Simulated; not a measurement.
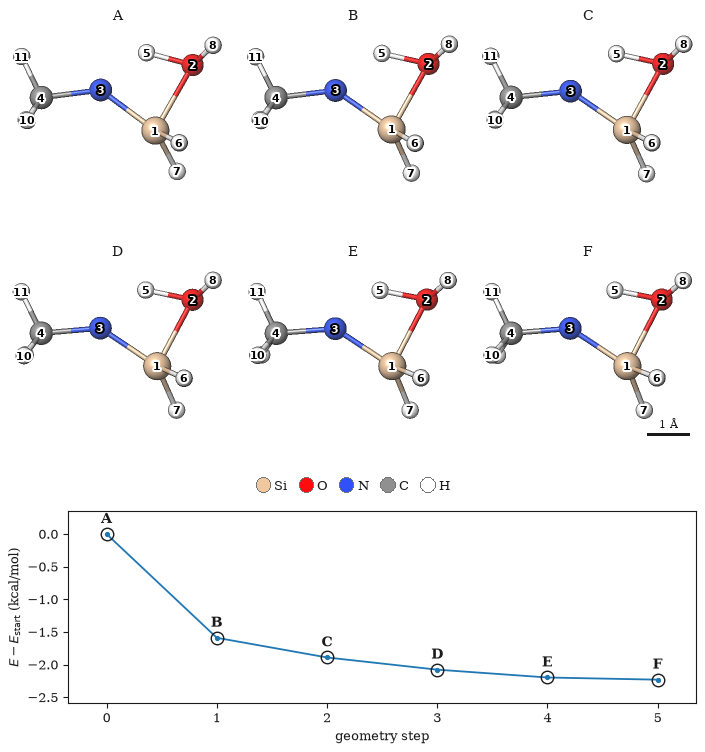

Frames of a constrained relaxation of CH$_{7}$NOSi, marked on the history of the run. Style: ball-and-stick. Shown face on.

The reaction that was planned forms O2–H5 and breaks Si1–O2, N3–H5 (atoms numbered from 1 in input order).

The calculation used an electronic-structure code, RKS PBE0-D4/def2-SVP.

The input:
```yaml
crystal:
  periodic: [false, false, false]
  atoms:
    - {symbol: Si, position_ang: [-0.654800, -0.912300, 0.444800]}
    - {symbol: O, position_ang: [1.001200, -1.221300, 1.296500]}
    - {symbol: N, position_ang: [0.207700, 0.326500, -0.222900]}
    - {symbol: C, position_ang: [-0.036700, 1.313500, -1.238600]}
    - {symbol: H, position_ang: [1.211000, -0.310700, 0.630400]}
    - {symbol: H, position_ang: [-1.588500, -0.735800, 1.564100]}
    - {symbol: H, position_ang: [-0.928400, -2.209300, -0.169100]}
    - {symbol: H, position_ang: [1.056700, -1.023300, 2.233200]}
    - {symbol: H, position_ang: [-0.020800, 0.884000, -2.247200]}
    - {symbol: H, position_ang: [-0.999400, 1.819500, -1.107500]}
    - {symbol: H, position_ang: [0.752000, 2.069300, -1.183700]}
basis:
  gaussian: {orbitals: def2-SVP}
hamiltonian: {xc: pbe0, dispersion: d4}
relax: {f_tol: 0.04, max_steps: 150, escape_saddle: false, constraints: [{distance: [1, 4]}, {distance: [0, 1]}, {distance: [2, 4]}]}
```

Command:
```bash
dft run in.yaml --threads 4 --pin off --events-out ev --progress --plain --max-ram 9574MiB
```

### What happens along the run?

H6 moves most after the best rigid fit: 0.19 Å. By element the largest moves are H 0.19 Å, N 0.14 Å, Si 0.05 Å, O 0.05 Å, C 0.01 Å. Some distances before and after: Si1–H7 1.461 → 1.497 Å, Si1–H6 1.468 → 1.501 Å, N3–C4 1.437 → 1.424 Å, C4–H10 1.095 → 1.107 Å. Bond angles that change, for instance: Si1–N3–C4 135.4° → 141.9°, O2–Si1–H7 102.0° → 106.5°, Si1–O2–H5 76.6° → 73.6°. The energy falls by 2.23 kcal/mol in 5 geometry steps. The largest force component left free by the constraints goes from 0.62 to 0.024 eV/Å. From step 0 to 1: H5 moves most (0.05 Å), energy −1.59 kcal/mol. From step 1 to 2: H6 moves most (0.04 Å), energy −0.30 kcal/mol. From step 2 to 3: H6 moves most (0.05 Å), energy −0.19 kcal/mol. From step 3 to 4: N3 moves most (0.06 Å), energy −0.12 kcal/mol. From step 4 to 5: N3 moves most (0.03 Å), energy −0.03 kcal/mol.

Timing: the PBE0-D4/def2-SVP run behind this (11 atoms in its input) took 8.5 s on 4 threads of Arm Neoverse V1. The host was shared, and the program was a development build.
